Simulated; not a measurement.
Single-point calculation, with input and output: Ge₁₃Si₃

System: Ge₁₃Si₃ (Cm, 16 atoms in the cell).
Method: DFT PBEsol, scalar-relativistic, plane waves, PAW, no spin polarisation.

The structure was built on a prototype by a generator; it need not be a known phase. Figures and captions count atoms from 1; the log counts them from 0 in places.

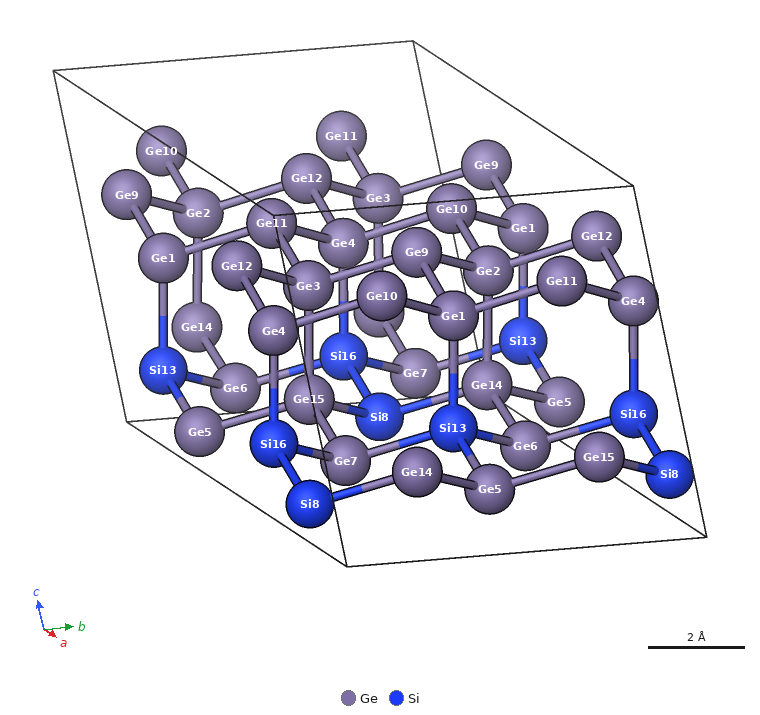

The structure (ball-and-stick view of the cell 2 times as large as that of the calculation, set on its symmetry axes, seen slightly off an axis; atoms are numbered from 1 in the order of the input). Near neighbours in the crystal (not all of them lie inside the picture): Ge has 3 Ge at 2.44 to 2.46 Å and 1 Si at 2.40 to 2.42 Å; Ge has 4 Ge at 2.43 to 2.45 Å; Ge has 2 Ge at 2.45 to 2.46 Å and 2 Si at 2.41 to 2.42 Å; Si has 3 Ge at 2.41 to 2.42 Å and 1 Si at 2.38 Å; Si has 4 Ge at 2.40 to 2.41 Å.

Summary:

| quantity | value |
| --- | --- |
| outcome | converged |
| space group (tolerance 0.01 Å) | Cm (8) |
| electrons treated | 194 |
| free energy | −57159.7968 eV |
| Fermi energy | 8.083 eV |
| gap on the k-point mesh | 0.14 eV |
| gap on the band path | 0.14 eV |
| pressure | 0.00 GPa |
| largest force (length of the vector) | under 0.001 eV/Å |
| hardware | 4 threads of AMD EPYC (Zen 3), 64 GiB of memory available, shared host |
| wall time | 5.2 min (CPU time 20 min) |
| peak memory | 2.3 GiB |

The input:
```yaml
crystal:
  lattice:
    - [-0.0010139127, 5.6222764668, 5.6222764668]
    - [5.6224345126, -0.001081798, 5.622344352]
    - [5.6224345126, 5.622344352, -0.001081798]
  atoms:
    - { symbol: Ge, position: [0.3796236305, 0.37352955, 0.37352955] }
    - { symbol: Ge, position: [0.3751603372, 0.3749689223, 0.8748444245] }
    - { symbol: Ge, position: [0.3751603372, 0.8748444245, 0.3749689223] }
    - { symbol: Ge, position: [0.379551101, 0.8735315209, 0.8735315209] }
    - { symbol: Ge, position: [0.8733099491, 0.3735711181, 0.3735711181] }
    - { symbol: Ge, position: [0.8719688444, 0.3780134205, 0.8780382123] }
    - { symbol: Ge, position: [0.8719688444, 0.8780382123, 0.3780134205] }
    - { symbol: Si, position: [0.8734137499, 0.8736495677, 0.8736495677] }
    - { symbol: Ge, position: [0.2499132492, 0.2499935766, 0.2499935766] }
    - { symbol: Ge, position: [0.2498578772, 0.2499353364, 0.7501123881] }
    - { symbol: Ge, position: [0.2498578772, 0.7501123881, 0.2499353364] }
    - { symbol: Ge, position: [0.2454668775, 0.7515191257, 0.7515191257] }
    - { symbol: Si, position: [0.7501918893, 0.249904785, 0.249904785] }
    - { symbol: Ge, position: [0.751569957, 0.2455170577, 0.751460442] }
    - { symbol: Ge, position: [0.751569957, 0.751460442, 0.2455170577] }
    - { symbol: Si, position: [0.7514155218, 0.7514105519, 0.7514105519] }
basis:
  ecutwfc: 420
kpoints:
  mp_grid: { grid: [6, 6, 6] }
  band_path: { path: [VBM, CBM], npoints: 2 }
hamiltonian:
  xc: pbesol
scf:
  occupations: { method: gaussian, width: 0.01 }
output:
  forces: true
  stress: true
  eigenvalues: true
```

Command:
```bash
dft run input.yaml --threads 4 --pin off --max-ram 10240MiB --backend cpu --events-out ev --progress --plain --runs-dir out
```

What the program printed:
```
Engine: dft, x86_64-unknown-linux-gnu
Pseudopotentials: kind: paw
Pseudopotential: Ge, paw, valence charge 14, recommended cutoff 420 eV (normal), Ge.paw
Pseudopotential: Si, paw, valence charge 4, recommended cutoff 420 eV (normal), Si.paw
Functional definition: PBEsol
  exchange = pbesol_x
  correlation = pbesol_c
Crystal: 16 atoms, lattice volume = 355.555 Å³
Basis set: ecut = 420 eV, 6879 PW (Γ), exchange–correlation on 108×108×108 points (8 copies of the dense FFT grid, shifted against one another)
Bands: 117, of which v1, the nominal top of the filled ones, is band 97 counted from 1 (96 counted from 0)
Symmetry: 2 space group operations
Space group: Cm (ITA 8), of the structure as read, at distance tolerance 7.1e-5 Å
k-points: 68 of 216 (time reversal used)
Non-local potential: Ge, projectors of the file, l = 0: 2, l = 1: 2, l = 2: 3, l = 3: 1
Non-local potential: Si, projectors of the file, l = 0: 2, l = 1: 2, l = 2: 2
PAW form: soft (Blöchl's): semilocal exchange-correlation on the pseudo side does not see the compensation charge
PAW frozen core: Ge, regenerated for the run's functional, and the local potential with it (the file was generated under x = pbe(κ = 0.804, μ = 0.2195149727645171), c = pbe(β = 0.06672455060314922))
PAW frozen core: Si, regenerated for the run's functional, and the local potential with it (the file was generated under x = pbe(κ = 0.804, μ = 0.2195149727645171), c = pbe(β = 0.06672455060314922))
PAW one-centre angular grid: Ge, 590 points (default); XC on 64 Gauss nodes
PAW one-centre angular grid: Si, 110 points (default); XC on 64 Gauss nodes
Initial density: superposition of atomic densities (neutral atoms: chi_scale 0, normalization atom), corrected by the library's trained network
Initial wavefunctions: pseudopotential atomic-orbital guess
Functional: x = pbesol(κ = 0.804, μ = 0.12345679012345678), c = pbesol(β = 0.046)
SCF iter   1: F=—  HF=-57159.811495 eV  |F-HF|=—  |Δ(HF+E_count)|=         —  Δρ=2.64e-3  dr2=3.31e-2  ethr=1.77e-3  ⟨swp⟩=6.0  Hψ=28833  notcnv=0  defer=169
preconditioner: auto → Resta (q_TF=auto, 2.466 Å⁻¹)  ε∞=2.7  [insulator: Δε(μ)=0.141 eV  Ē_g=21.176 eV  σ=0.010 eV  W_gap=1.00  n_scr=88 (ndim 8)  ℏωp=27.4 eV  f_vac=0.041  D(μ)=0.00/eV (n_scr^D=0)  ε∞_Penn≈2.7]
SCF iter   2: F=—  HF=-57159.797395 eV  |F-HF|=—  |Δ(HF+E_count)|=   1.41e-2  Δρ=1.57e-3  dr2=1.05e-2  ethr=1.70e-5  ⟨swp⟩=2.3  Hψ=10380  notcnv=0  defer=917
SCF iter   3: F=—  HF=-57159.797529 eV  |F-HF|=—  |Δ(HF+E_count)|=   1.34e-4  Δρ=5.59e-4  dr2=9.16e-4  ethr=5.40e-6  ⟨swp⟩=2.0  Hψ=14082  notcnv=0  defer=917
SCF iter   4: F=—  HF=-57159.796763 eV  |F-HF|=—  |Δ(HF+E_count)|=   7.66e-4  Δρ=1.57e-4  dr2=1.34e-4  ethr=4.72e-7  ⟨swp⟩=2.0  Hψ=13996  notcnv=0  defer=917
SCF iter   5: F=—  HF=-57159.796854 eV  |F-HF|=—  |Δ(HF+E_count)|=   9.08e-5  Δρ=4.91e-5  dr2=9.82e-6  ethr=6.90e-8  ⟨swp⟩=2.0  Hψ=9215  notcnv=0  defer=917
SCF iter   6: F=—  HF=-57159.796827 eV  |F-HF|=—  |Δ(HF+E_count)|=   2.73e-5  Δρ=2.04e-5  dr2=9.99e-7  ethr=5.06e-9  ⟨swp⟩=2.0  Hψ=13635  notcnv=0  defer=917
SCF iter   7: F=—  HF=-57159.796826 eV  |F-HF|=—  |Δ(HF+E_count)|=   2.41e-7  Δρ=4.96e-6  dr2=8.07e-8  ethr=5.15e-11  ⟨swp⟩=9.0  Hψ=41055  notcnv=0
SCF iter   8: F=-57159.796826 eV  HF=-57159.796826 eV  |F-HF|=2.41e-9  |Δ(HF+E_count)|=   2.19e-8  Δρ=1.73e-6  dr2=4.64e-9  ethr=4.16e-11  ⟨swp⟩=4.0  Hψ=22947  notcnv=0
SCF 1 converged in 8 iterations: F = -57159.796826 eV  dr2 = 4.64e-9
  greatest PAW one-centre occupation: 0.998 electrons in one spin orbital (limit 2), on the Ge atom at site 1 (counted from 0), in its partial waves of l = 2
NSCF: frozen V_eff on 68 k-points
NSCF: frozen V_eff on 68 k-points
NSCF: frozen V_eff on 68 k-points
NSCF: frozen V_eff on 68 k-points
NSCF: frozen V_eff on 33 k-points
NSCF: frozen V_eff on 11 k-points
NSCF: frozen V_eff on 29 k-points
NSCF: frozen V_eff on 22 k-points
NSCF: frozen V_eff on 10 k-points
NSCF: frozen V_eff on 15 k-points
NSCF: frozen V_eff on 11 k-points
NSCF: frozen V_eff on 8 k-points
NSCF: frozen V_eff on 16 k-points
NSCF: frozen V_eff on 12 k-points
NSCF: frozen V_eff on 10 k-points
NSCF: frozen V_eff on 4 k-points
NSCF: frozen V_eff on 3 k-points
SCF converged after 8 iterations
Free energy (F): -57159.796826 eV
Harris-Foulkes:  -57159.796826 eV  (|F-HF|=2.41e-9)
Internal energy: -57159.796826 eV  (E = F + TS)
E sigma→0 (E₀):  -57159.796826 eV
Fermi energy:    8.083466 eV
--- Per-component energies (eV) ---
  E_band       = -1993.278790
  E_kinetic    = 1570.506493
  E_local      = -33961.221789  (includes V_loc(G=0)·N_el)
  E_nonlocal   = 5541.607527
  E_hartree    = 14960.854196
  E_xc         = -1138.493097
  E_vxc        = -981.917861  (∫ρ·V_xc dr)
  E_paw        = -27227.057946  (= ΣΔE_a)
  E_vpaw       = -4083.978341  (= ΣTr[D̂ρ^β])
  E_aug_tail   = 0.004064  (compensation charges beyond the density's cutoff)
  E_ewald      = -16918.024128
  E_core_change = 12.027853  (= ΣΔE_core)
  E_smearing   = -0.000000  (= −TS)
  E_closure    = 0.000000  (closes the sum)
  Σ components = -57159.796826   (vs F -57159.796826, Δ=0.00e0)
--- Forces (eV/Å), atoms counted from 1 ---
  atom   1  Ge    -0.00000841     0.00021908     0.00021908
  atom   2  Ge     0.00008431     0.00017972     0.00034627
  atom   3  Ge     0.00008431     0.00034627     0.00017972
  atom   4  Ge    -0.00006078     0.00025362     0.00025362
  atom   5  Ge     0.00013196     0.00017262     0.00017262
  atom   6  Ge    -0.00022692     0.00025574     0.00009653
  atom   7  Ge    -0.00022692     0.00009653     0.00025574
  atom   8  Si     0.00021770     0.00016270     0.00016270
  atom   9  Ge    -0.00009528    -0.00013522    -0.00013522
  atom  10  Ge     0.00003745    -0.00028331    -0.00041017
  atom  11  Ge     0.00003745    -0.00041017    -0.00028331
  atom  12  Ge    -0.00020067    -0.00017172    -0.00017172
  atom  13  Si    -0.00013111    -0.00027887    -0.00027887
  atom  14  Ge     0.00005577    -0.00011050    -0.00006172
  atom  15  Ge     0.00005577    -0.00006172    -0.00011050
  atom  16  Si     0.00024896    -0.00023631    -0.00023631
  max |Σ_I F_I| component: 3.60e-6 eV/Å
--- Stress (GPa, compression-positive) ---
       -0.000085       0.000027       0.000027
        0.000027       0.000052      -0.000785
        0.000027      -0.000785       0.000052
  P = ⅓ Tr σ = 0.0000 GPa (0.000 kbar)
--- Band table (eV; the first three rows and the last of 68) ---
  k-point 0: bands = ["-16.7232", "-16.7189", "-16.7158", "-16.7107", "-16.7092", "-16.7089", "-16.7053", "-16.6992", "-16.6944", "-16.6902", "-16.6859", "-16.6764", "-16.6649", "-16.6564", "-16.6540", "-16.6427", "-16.6374", "-16.6372", "-16.6301", "-16.6277", "-16.6132", "-16.6128", "-16.6093", "-16.6050", "-16.6013", "-16.5851", "-16.5778", "-16.5709", "-16.5699", "-16.5575", "-16.5498", "-16.5464", "-16.5450", "-16.5437", "-16.5369", "-16.5311", "-16.5272", "-16.5180", "-16.5084", "-16.5068", "-16.4986", "-16.4828", "-16.4823", "-16.4738", "-16.4697", "-16.4665", "-16.4647", "-16.4626", "-16.4621", "-16.4599", "-16.4573", "-16.4390", "-16.4257", "-16.4255", "-16.4250", "-16.4240", "-16.4041", "-16.4015", "-16.3984", "-16.3977", "-16.3851", "-16.3831", "-16.3756", "-16.3750", "-16.3696", "-4.6265", "-2.6116", "-2.5679", "-2.4503", "-2.3478", "-0.8230", "-0.8212", "-0.8017", "-0.6388", "-0.5832", "-0.4480", "0.3937", "0.4666", "0.6015", "0.7589", "4.9227", "4.9492", "4.9570", "4.9749", "4.9893", "5.0112", "6.5070", "6.5776", "6.5875", "6.6293", "6.6414", "6.7001", "6.7147", "6.7713", "7.9957", "8.0036", "8.0128", "8.1541", "8.2215", "8.3306", "8.4364", "8.5300", "8.5657", "8.5953", "8.6166", "8.7671", "8.9139", "8.9754", "10.5066", "10.5176", "10.5463", "11.4389", "11.5233", "11.5815", "11.6025", "11.7000", "11.7211"]
  k-point 1: bands = ["-16.7239", "-16.7193", "-16.7166", "-16.7145", "-16.7130", "-16.7090", "-16.7068", "-16.7013", "-16.6967", "-16.6934", "-16.6828", "-16.6744", "-16.6658", "-16.6562", "-16.6534", "-16.6434", "-16.6349", "-16.6298", "-16.6273", "-16.6242", "-16.6114", "-16.6091", "-16.6077", "-16.6014", "-16.5971", "-16.5836", "-16.5776", "-16.5709", "-16.5687", "-16.5584", "-16.5495", "-16.5479", "-16.5456", "-16.5435", "-16.5387", "-16.5327", "-16.5267", "-16.5181", "-16.5089", "-16.5049", "-16.4987", "-16.4870", "-16.4821", "-16.4784", "-16.4738", "-16.4713", "-16.4691", "-16.4665", "-16.4630", "-16.4595", "-16.4550", "-16.4384", "-16.4305", "-16.4297", "-16.4263", "-16.4223", "-16.4022", "-16.4012", "-16.3969", "-16.3939", "-16.3869", "-16.3791", "-16.3758", "-16.3709", "-16.3669", "-4.5411", "-2.8171", "-2.5318", "-2.4122", "-2.3828", "-1.3445", "-1.2435", "-1.2038", "-0.1401", "-0.0378", "0.0205", "0.5271", "0.6204", "0.6818", "1.0816", "4.6765", "4.6796", "4.6933", "5.0290", "5.0562", "5.0576", "5.9072", "5.9152", "5.9538", "6.4053", "6.4652", "6.4782", "6.6617", "6.7149", "6.7565", "7.8509", "7.8607", "8.3640", "8.5956", "8.6879", "8.6972", "9.0180", "9.1108", "9.1501", "9.2059", "9.3268", "9.3897", "9.4260", "10.7411", "10.7643", "10.9302", "11.3799", "11.4476", "11.4769", "11.6904", "11.7713", "11.9087"]
  k-point 2: bands = ["-16.7256", "-16.7230", "-16.7201", "-16.7183", "-16.7167", "-16.7092", "-16.7080", "-16.7063", "-16.6997", "-16.6966", "-16.6810", "-16.6712", "-16.6662", "-16.6573", "-16.6515", "-16.6424", "-16.6299", "-16.6258", "-16.6217", "-16.6171", "-16.6086", "-16.6052", "-16.5987", "-16.5911", "-16.5856", "-16.5794", "-16.5750", "-16.5698", "-16.5663", "-16.5608", "-16.5514", "-16.5478", "-16.5462", "-16.5426", "-16.5421", "-16.5339", "-16.5291", "-16.5171", "-16.5134", "-16.5048", "-16.4994", "-16.4961", "-16.4934", "-16.4881", "-16.4812", "-16.4749", "-16.4704", "-16.4689", "-16.4647", "-16.4617", "-16.4518", "-16.4399", "-16.4373", "-16.4348", "-16.4270", "-16.4212", "-16.4010", "-16.3998", "-16.3925", "-16.3894", "-16.3874", "-16.3771", "-16.3740", "-16.3648", "-16.3613", "-4.2883", "-3.3483", "-2.4039", "-2.3009", "-2.2844", "-1.8047", "-1.6912", "-1.6439", "0.4072", "0.4823", "0.5314", "0.7278", "0.8474", "0.8945", "2.0970", "4.2626", "4.2660", "4.2754", "4.9218", "4.9332", "4.9469", "5.0341", "5.2544", "5.2850", "5.2887", "6.0406", "6.0791", "6.0901", "6.8775", "6.8914", "7.5078", "7.5161", "8.5818", "8.8724", "8.9810", "8.9935", "9.1790", "9.5786", "9.7091", "9.7400", "10.5524", "10.6419", "10.6697", "11.2159", "11.2356", "11.6827", "11.6959", "11.7658", "11.7829", "11.8430", "12.2705", "12.7888"]
  k-point 67: bands = ["-16.7294", "-16.7287", "-16.7276", "-16.7212", "-16.7169", "-16.7135", "-16.7078", "-16.7035", "-16.6996", "-16.6935", "-16.6787", "-16.6740", "-16.6644", "-16.6564", "-16.6482", "-16.6454", "-16.6276", "-16.6199", "-16.6145", "-16.6043", "-16.6024", "-16.6003", "-16.5917", "-16.5842", "-16.5783", "-16.5768", "-16.5734", "-16.5732", "-16.5687", "-16.5675", "-16.5522", "-16.5521", "-16.5433", "-16.5382", "-16.5374", "-16.5329", "-16.5325", "-16.5283", "-16.5224", "-16.5108", "-16.5099", "-16.5008", "-16.4974", "-16.4889", "-16.4887", "-16.4777", "-16.4690", "-16.4674", "-16.4570", "-16.4568", "-16.4558", "-16.4521", "-16.4459", "-16.4339", "-16.4254", "-16.4205", "-16.3989", "-16.3946", "-16.3882", "-16.3841", "-16.3819", "-16.3799", "-16.3773", "-16.3618", "-16.3589", "-3.9150", "-3.8363", "-2.2037", "-2.2009", "-2.1928", "-2.1346", "-2.0076", "-1.7104", "0.6013", "0.6460", "0.7217", "0.7638", "0.9396", "1.2282", "3.3196", "3.5929", "4.2099", "4.2597", "4.2969", "4.3155", "4.3598", "4.3710", "5.5641", "5.5909", "5.6367", "5.6478", "5.6650", "5.7192", "7.1032", "7.1212", "7.1947", "7.1952", "8.8395", "8.8829", "9.1755", "9.3174", "9.3408", "9.3492", "9.4778", "9.5837", "11.4937", "11.5276", "11.6393", "11.6438", "12.1356", "12.2040", "12.2366", "12.2450", "12.3302", "12.3863", "12.9671", "13.2558"]
```

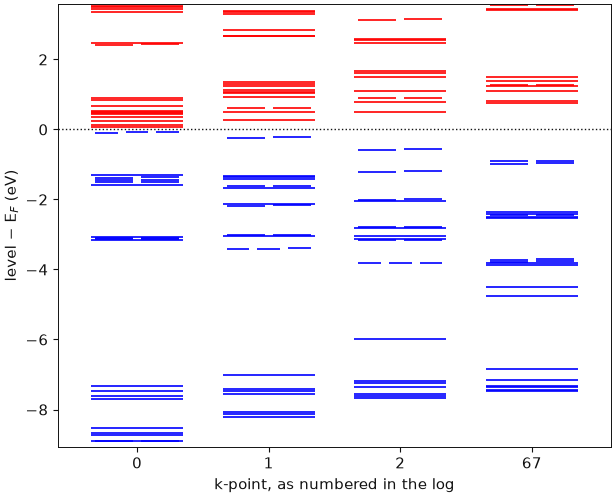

Kohn–Sham levels near the Fermi level (dotted) at the few k-points that the log prints; levels within 0.02 eV of each other stand side by side. Among these points the highest filled and lowest empty levels are 0.14 eV apart, which is the gap on the mesh.
